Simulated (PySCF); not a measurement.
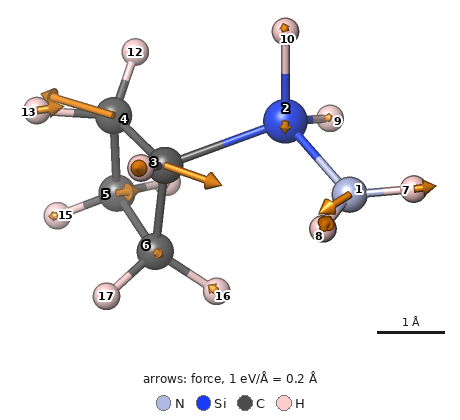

Starting geometry of C₄H₁₁NSi with the computed forces as orange arrows. A ball-and-stick model, seen from a free direction.

The start comes from GFN2-xTB. Its atoms were then displaced at random by about 0.03 Å.

The calculation used PySCF 2.14.0, density-fitted response routines, PBE0-D3(BJ)/def2-SVP geometry optimisation, gas phase. 

What follows when this structure is relaxed?

It isn't relaxed: the largest force vector, on a C atom, is 7.14 eV/Å. The final displacements have little in common with the starting forces (cosine between the two patterns 0.29). The atom that moves furthest after the best rigid fit is an H atom (0.29 Å). Largest moves by element: H 0.29 Å, C 0.13 Å, N 0.10 Å, Si 0.07 Å. Among the contacts that change: C–C 1.405 → 1.551 Å, C–H 1.185 → 1.101 Å, C–Si 1.940 → 1.880 Å, C–H 1.058 → 1.104 Å. Among the angles between lasting bonds that change: C–C–H 102.2° → 112.2°, C–C–H 123.8° → 118.1°, Si–N–H 124.3° → 118.8°. Over 11 geometry steps the energy falls by 78.5 kJ/mol.

The PBE0-D3(BJ)/def2-SVP geometry optimisation behind this (17 atoms in its input) took 96 s of wall time on one thread of Arm Neoverse V1, with a peak memory of 0.66 GiB. The host was shared, so the time is rough.
